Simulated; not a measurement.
# Run report: Co, single-point calculation

Co (P6₃/mmc, 4 atoms in the cell), computed with DFT, PBEsol, plane waves (420 eV) with PAW, scalar-relativistic, no spin polarisation.

It belongs to a series of runs on one base structure; here: volume × 1.12.

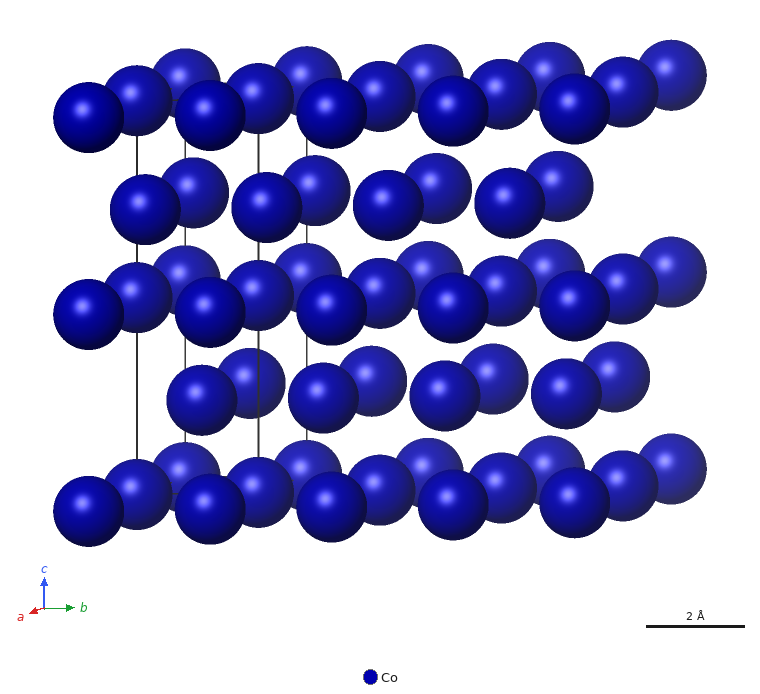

Figure 1. The structure as given in the input (spheres-only view of the cell of the calculation, repeated 2 × 4 × 1, seen slightly off an axis).

Input
```yaml
crystal:
  lattice:
    - [2.5074100328, 0.0, 0.0]
    - [-1.2537050164, 2.1714807861, 0.0]
    - [0.0, 0.0, 8.1620070817]
  atoms:
    - { symbol: Co, position: [1.0, 1.0, 1.0] }
    - { symbol: Co, position: [1.0, 1.0, 0.5] }
    - { symbol: Co, position: [0.3333333333, 0.6666666667, 0.25] }
    - { symbol: Co, position: [0.6666666667, 0.3333333333, 0.75] }
hamiltonian:
  xc: pbesol
  pseudopotentials:
    kind: paw
    paw:
      Co: "pseudopotentials/Co.paw"
basis:
  ecutwfc: 420
  fft_grid_basis: typed
kpoints:
  mp_grid: { grid: [17, 17, 5], shift: [0, 0, 0] }
magnetization:
  spin_polarized: false
scf:
  occupations: { method: fermi_dirac, width: 0.1 }
  lower_state_search: "off"
output:
  stress: true
```

Launched with:
```bash
dft run input.yaml --threads 2 --pin off --max-ram 5120MiB --backend cpu --events-out ev --progress --plain --runs-dir out
```

Log
```
Warning: [file] the record states the generating functional pbe (its physics header spells it `PBE`), which answers neither for hamiltonian.xc's functional nor for the pbesol family's — results may be inconsistent (PPs are generated against a specific XC)
Engine: dft, x86_64-unknown-linux-gnu
Pseudopotentials: kind: paw
Pseudopotential: Co, paw, valence charge 17, recommended cutoff 420 eV (normal), [file]
Functional definition: PBEsol
  exchange = pbesol_x
  correlation = pbesol_c
Crystal: 4 atoms, lattice volume = 44.440 Å³
Basis set: ecut = 420 eV, 873 PW (Γ)
Bands: 41, of which v1, the nominal top of the filled ones, is band 34 counted from 1 (33 counted from 0)
Symmetry: 24 space group operations
Space group: P63/mmc (ITA 194), of the structure as read, at distance tolerance 3.5e-5 Å
k-points: 99 of 1445
Non-local potential: Co, projectors of the file, l = 0: 3, l = 1: 2, l = 2: 3, l = 3: 1
PAW form: soft (Blöchl's): semilocal exchange-correlation on the pseudo side does not see the compensation charge
PAW frozen core: Co, regenerated for the run's functional, and the local potential with it (the file was generated under x = pbe(κ = 0.804, μ = 0.2195149727645171), c = pbe(β = 0.06672455060314922))
PAW one-centre angular grid: Co, 590 points (default); XC on 64 Gauss nodes
Initial density: superposition of atomic densities (neutral atoms: chi_scale 0, normalization atom), corrected by the library's trained network
Initial wavefunctions: pseudopotential atomic-orbital guess
Functional: x = pbesol(κ = 0.804, μ = 0.12345679012345678), c = pbesol(β = 0.046)
SCF iter   1: F=—  HF=-20371.082371 eV  |F-HF|=—  |Δ(HF+E_count)|=         —  Δρ=2.55e-2  dr2=1.62e-1  ethr=1.77e-3  ⟨swp⟩=4.9  Hψ=12054  notcnv=0  defer=4
preconditioner: auto → Kerker (q_TF=auto, 2.929 Å⁻¹)  [metal: Δε(μ)=0.006 eV  Ē_g=4.762 eV  σ=0.100 eV  W_gap=0.01  n_scr=12 (ndim 8)  ℏωp=33.4 eV  f_vac=0.000  D(μ)=10.68/eV (n_scr^D=226)]
SCF iter   2: F=—  HF=-20371.058896 eV  |F-HF|=—  |Δ(HF+E_count)|=   2.35e-2  Δρ=6.22e-3  dr2=1.31e-2  ethr=2.39e-4  ⟨swp⟩=2.4  Hψ=6710  notcnv=0  defer=10
SCF iter   3: F=—  HF=-20371.057425 eV  |F-HF|=—  |Δ(HF+E_count)|=   1.47e-3  Δρ=2.01e-3  dr2=1.66e-3  ethr=1.92e-5  ⟨swp⟩=1.0  Hψ=4049  notcnv=0  defer=10
SCF iter   4: F=—  HF=-20371.057178 eV  |F-HF|=—  |Δ(HF+E_count)|=   2.47e-4  Δρ=4.61e-4  dr2=3.95e-5  ethr=2.44e-6  ⟨swp⟩=2.5  Hψ=5520  notcnv=0  defer=10
SCF iter   5: F=—  HF=-20371.057220 eV  |F-HF|=—  |Δ(HF+E_count)|=   4.22e-5  Δρ=1.28e-4  dr2=3.41e-6  ethr=5.81e-8  ⟨swp⟩=2.0  Hψ=7510  notcnv=0  defer=10
SCF iter   6: F=—  HF=-20371.057220 eV  |F-HF|=—  |Δ(HF+E_count)|=   4.87e-7  Δρ=6.10e-5  dr2=1.42e-6  ethr=5.02e-9  ⟨swp⟩=2.0  Hψ=5388  notcnv=0  defer=10
SCF iter   7: F=—  HF=-20371.057220 eV  |F-HF|=—  |Δ(HF+E_count)|=   4.77e-8  Δρ=3.53e-5  dr2=4.93e-7  ethr=2.09e-9  ⟨swp⟩=1.0  Hψ=4049  notcnv=0  defer=10
SCF iter   8: F=-20371.057220 eV  HF=-20371.057220 eV  |F-HF|=2.28e-8  |Δ(HF+E_count)|=   3.77e-8  Δρ=6.90e-6  dr2=2.30e-8  ethr=1.47e-10  ⟨swp⟩=3.0  Hψ=14769  notcnv=0
SCF 1 converged in 8 iterations: F = -20371.057220 eV  dr2 = 2.30e-8
  greatest PAW one-centre occupation: 1.000 electrons in one spin orbital (limit 2), on the Co atom at site 1 (counted from 0), in its partial waves of l = 0
```

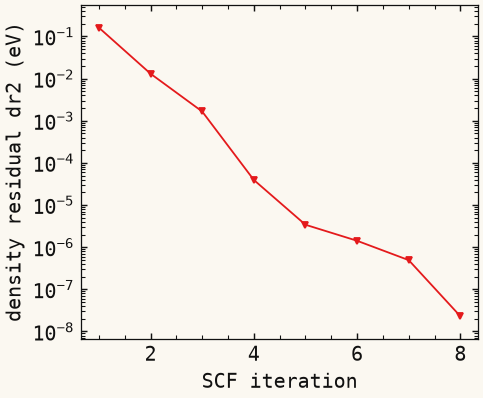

Figure 2. Convergence of the self-consistent field: density residual dr2 against the SCF iteration. The residual falls at every step.

```
SCF converged after 8 iterations
Free energy (F): -20371.057220 eV
Harris-Foulkes:  -20371.057220 eV  (|F-HF|=2.28e-8)
Internal energy: -20370.702107 eV  (E = F + TS)
E sigma→0 (E₀):  -20370.879663 eV
Entropy (-TS):   -0.355113 eV (-88.778 meV/atom)
Fermi energy:    17.857286 eV
--- Per-component energies (eV) ---
  E_band       = -1017.065342
  E_kinetic    = 1812.704057
  E_local      = -11457.189095  (includes V_loc(G=0)·N_el)
  E_nonlocal   = 1817.758772
  E_hartree    = 4783.295222
  E_xc         = -629.717110
  E_vxc        = -816.344174  (∫ρ·V_xc dr)
  E_paw        = -5925.301839  (= ΣΔE_a)
  E_vpaw       = -1940.588766  (= ΣTr[D̂ρ^β])
  E_aug_tail   = 0.000235  (compensation charges beyond the density's cutoff)
  E_ewald      = -10773.006026
  E_core_change = 0.753677  (= ΣΔE_core)
  E_smearing   = -0.355113  (= −TS)
  E_closure    = 0.000000  (closes the sum)
  Σ components = -20371.057220   (vs F -20371.057220, Δ=0.00e0)
--- Stress (GPa, compression-positive) ---
      -24.595695       0.000000       0.000000
        0.000000     -24.595695       0.000000
        0.000000       0.000000     -24.831430
  P = ⅓ Tr σ = -24.6743 GPa (-246.743 kbar)
```

Summary

| quantity | value |
| --- | --- |
| outcome | converged |
| space group (tolerance 0.01 Å) | P6₃/mmc (194) |
| electrons treated | 68 |
| free energy | −20371.0572 eV |
| Fermi energy | 17.857 eV |
| pressure | −24.67 GPa |
| hardware | 2 threads of Intel Xeon @ 2.90GHz (Ice Lake), 192 GiB of memory available, shared host |
| wall time | 5.6 s (CPU time 10 s) |
| peak memory | 0.45 GiB |

Warnings of the run: the PAW datasets were made with another functional. The run has no spin polarisation, so a magnetic state may lie lower. The cell is under a tension of 25 GPa at this level, so it is not at its equilibrium volume.
